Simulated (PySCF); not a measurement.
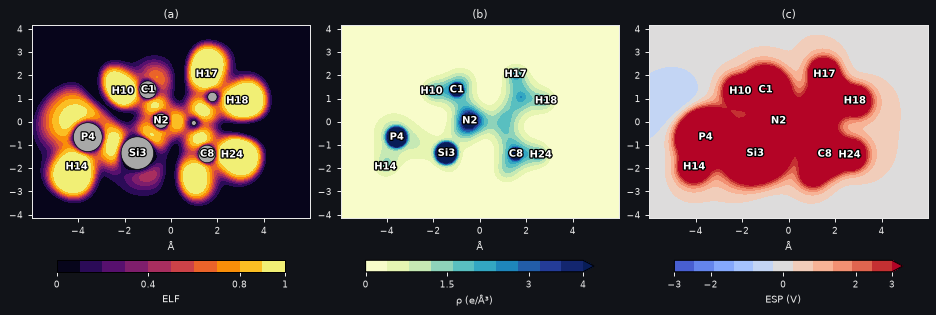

C$_{5}$H$_{16}$NPSi. (a) ELF; (b) electron density; (c) electrostatic potential on the plane of atoms C1, N2 and Si3. Grey discs cover the atomic cores in the ELF map.

Geometry: GFN2-xTB.

The calculation used PySCF 2.14.0, PBE0/pcSseg-1, SCF density, gas phase, non-relativistic.

```json
{"atom": "C", "x (Å)": "0.7686", "y (Å)": "-1.6576", "z (Å)": "0.1393"}
{"atom": "N", "x (Å)": "0.4363", "y (Å)": "-0.2478", "z (Å)": "0.1561"}
{"atom": "Si", "x (Å)": "1.6184", "y (Å)": "0.9517", "z (Å)": "-0.1726"}
{"atom": "P", "x (Å)": "3.5855", "y (Å)": "-0.0734", "z (Å)": "-0.4937"}
{"atom": "C", "x (Å)": "-0.9932", "y (Å)": "0.0673", "z (Å)": "0.1305"}
{"atom": "C", "x (Å)": "-1.7772", "y (Å)": "-0.8737", "z (Å)": "1.0545"}
{"atom": "C", "x (Å)": "-1.5307", "y (Å)": "-0.0522", "z (Å)": "-1.3017"}
{"atom": "C", "x (Å)": "-1.2219", "y (Å)": "1.4953", "z (Å)": "0.6242"}
{"atom": "H", "x (Å)": "0.5518", "y (Å)": "-2.1243", "z (Å)": "1.1033"}
{"atom": "H", "x (Å)": "1.8345", "y (Å)": "-1.7759", "z (Å)": "-0.0572"}
{"atom": "H", "x (Å)": "0.2246", "y (Å)": "-2.1942", "z (Å)": "-0.6419"}
{"atom": "H", "x (Å)": "1.4004", "y (Å)": "1.7224", "z (Å)": "-1.4128"}
{"atom": "H", "x (Å)": "1.7171", "y (Å)": "1.9065", "z (Å)": "0.9447"}
{"atom": "H", "x (Å)": "4.2874", "y (Å)": "1.1115", "z (Å)": "-0.5473"}
{"atom": "H", "x (Å)": "3.8668", "y (Å)": "-0.2433", "z (Å)": "0.8465"}
{"atom": "H", "x (Å)": "-1.3507", "y (Å)": "-0.8597", "z (Å)": "2.0545"}
{"atom": "H", "x (Å)": "-1.7784", "y (Å)": "-1.8944", "z (Å)": "0.6837"}
{"atom": "H", "x (Å)": "-2.8100", "y (Å)": "-0.5400", "z (Å)": "1.1188"}
{"atom": "H", "x (Å)": "-1.3941", "y (Å)": "-1.0600", "z (Å)": "-1.6854"}
{"atom": "H", "x (Å)": "-2.5916", "y (Å)": "0.1830", "z (Å)": "-1.3287"}
{"atom": "H", "x (Å)": "-1.0007", "y (Å)": "0.6389", "z (Å)": "-1.9516"}
{"atom": "H", "x (Å)": "-0.8068", "y (Å)": "1.6201", "z (Å)": "1.6196"}
{"atom": "H", "x (Å)": "-0.7591", "y (Å)": "2.2182", "z (Å)": "-0.0388"}
{"atom": "H", "x (Å)": "-2.2888", "y (Å)": "1.7015", "z (Å)": "0.6639"}
```

Read the bonding off the picture.

Answer. The section cuts through C, N, Si, P and H sites.
C–N (1.45 Å): the density is about 1.9 e/Å³ at the midpoint; the ELF peaks at about 0.90 between the atoms (a covalent bond).
Si–N (1.72 Å): the density is about 1.1 e/Å³ at the midpoint; the ELF peaks at about 0.90 between the atoms: a polar covalent bond.
Si–P (2.24 Å): ρ at the midpoint is about 0.76 e/Å³; the ELF peaks at about 0.95 between the atoms; a covalent bond.
C–H (1.09 Å): the density is about 2 e/Å³ at the midpoint; the ELF climbs to about 1 towards the hydrogen, as it does in any bond to H; a covalent bond by its length.
P–H (1.38 Å): ρ is about 1.1 e/Å³ halfway; the ELF climbs to about 1 towards the hydrogen.
The ELF also peaks beside P4, away from the bonds: lone-pair regions.
Outside the dense part of the molecule the potential is most negative (−0.7 V) near P4.

The PBE0/pcSseg-1 NMR shielding run behind this (24 atoms in its input) took 64 s of wall time on one thread of Arm Neoverse V2, with a peak memory of 1.1 GiB. The host was shared, so the time is rough.
